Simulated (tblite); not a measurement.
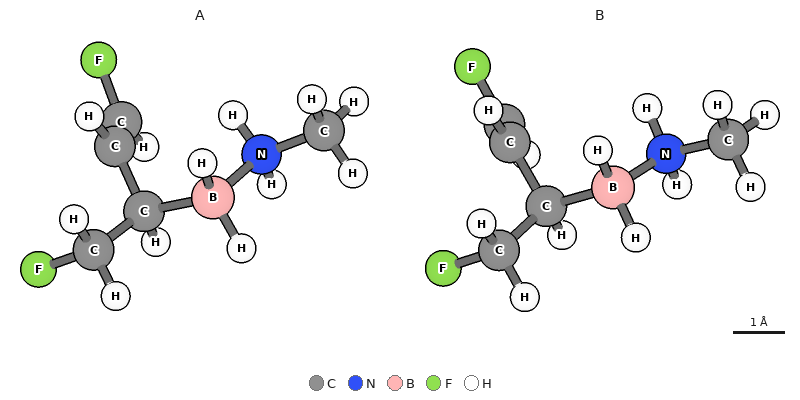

Two geometries of C5H12BF2N, drawn at one scale. One is the start of a relaxation, the other its converged end. The picture is a ball-and-stick view, seen from a free direction.

Method: GFN2-xTB geometry optimisation, gas phase in tblite. 

> Which geometry has the lower energy?

Structure A is the relaxed one. The largest move after the best rigid fit is that of an F atom, 0.54 Å. By element the largest moves are F 0.54 Å, H 0.40 Å, C 0.35 Å, B 0.21 Å, N 0.09 Å. Some distances before and after: B–N 1.555 → 1.628 Å, C–C 1.518 → 1.487 Å, B–C 1.630 → 1.657 Å, H–N 1.044 → 1.021 Å. Among the angles between lasting bonds that change: F–C–H 118.8° → 111.3°, N–B–C 109.7° → 104.5°, C–C–H 121.6° → 126.7°. The energy falls by 29.2 kJ/mol in 96 geometry steps. Cost: 0.71 s on 1 thread of Arm Neoverse V1, with other jobs on the host.
